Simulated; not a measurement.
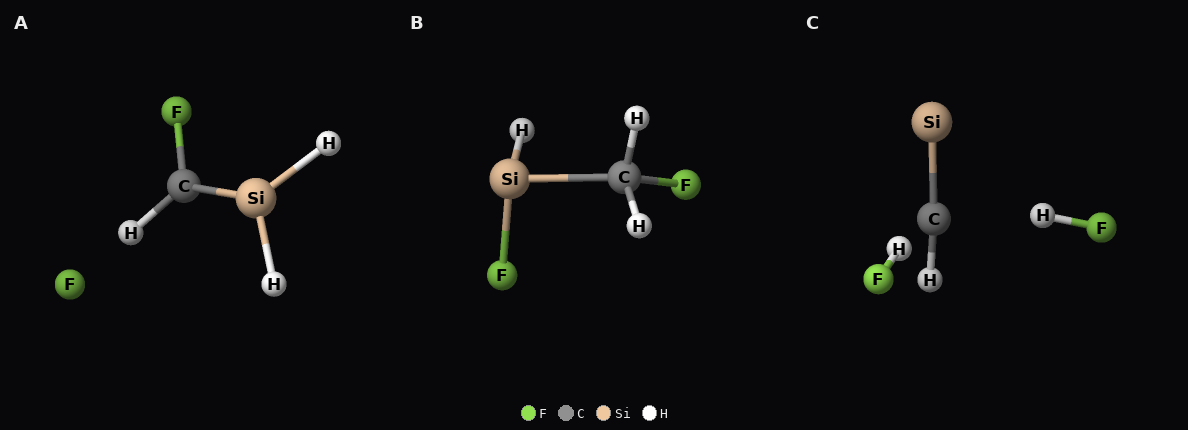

3 stationary structures of one formula. The species has charge −1 and is a spin singlet. Geometries: PBE-D4/def2-SVPD. Electronic energies: PBE-D4/def2-SVPD, without zero-point energy. No frequency run is at hand to confirm each as a minimum. Each is one conformer, not always the lowest.

**Rank them by energy, lowest first.**

B is lowest (C1); C lies 32.2 kcal/mol above it (Cs), A lies 57.6 kcal/mol above it (C1).

Time and hardware: 3 timed runs behind this (inputs of 7 atoms) needed 15 to 70 s of wall time each, on 2 threads of Arm Neoverse V2. The hosts were shared with other jobs. The program was a development build.
